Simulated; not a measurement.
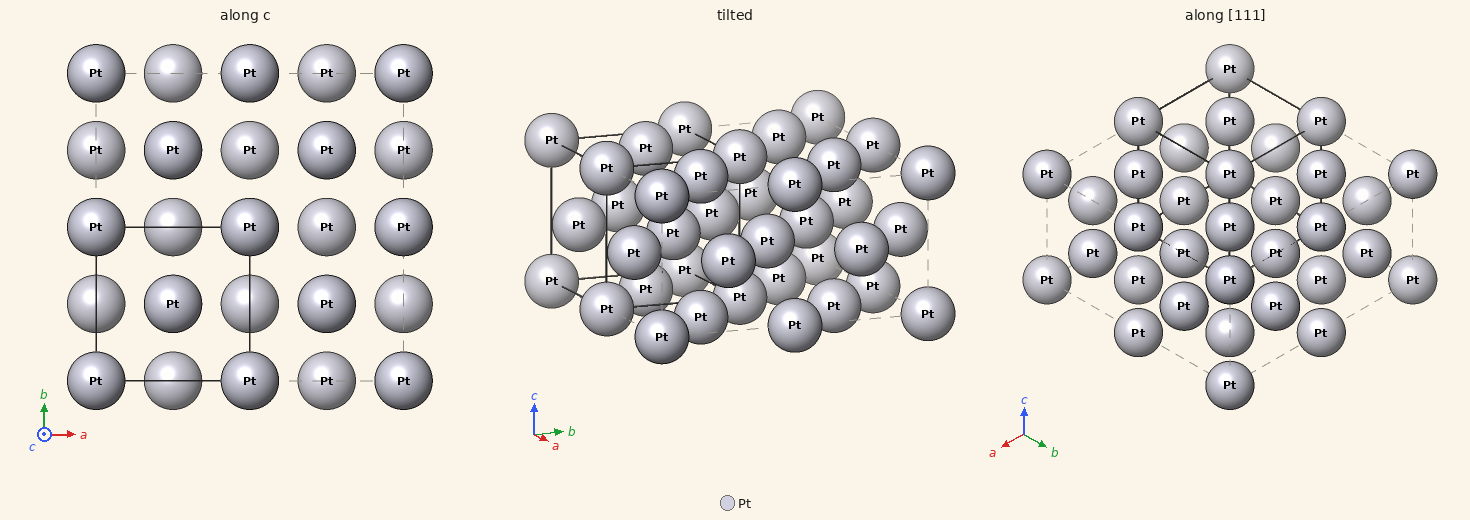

An orthographic spheres-only view of the structure, along the c axis, slightly off an axis and along [111]. A 2×2×1 array of cells is drawn; the conventional unit cell has the solid edges. Cell: a = 3.984 Å, b = 3.984 Å, c = 3.984 Å, α = 90.00°, β = 90.00°, γ = 90.00°.

Characterise what is shown.

The element is platinum. The symmetry is that of Fm-3m (No. 225), on a face-centred cubic lattice. Prototype: face-centred cubic (Cu type). The cell holds four atoms. Each Pt atom is coordinated by twelve Pt in a cuboctahedral arrangement at about 2.8 Å.

The initial geometry was the standard structure of this element. Earlier steps of the study, as a rule a relaxation of our own, may have changed the cell and positions, so they can lie some per cent off the listed ones. A calculation with the program used it as input.

At this level of theory the run's own cell isn't at rest (stretched, at -8 GPa), so its distances can differ from those at equilibrium, the more so the softer the solid.

Timing: the r2SCAN single point with spin-orbit coupling behind this needed 16 s of wall time on 4 threads of AMD EPYC 7R43 (Zen 3), with a peak memory of 0.61 GiB. The host was shared, so the time is rough. The program was a development build.
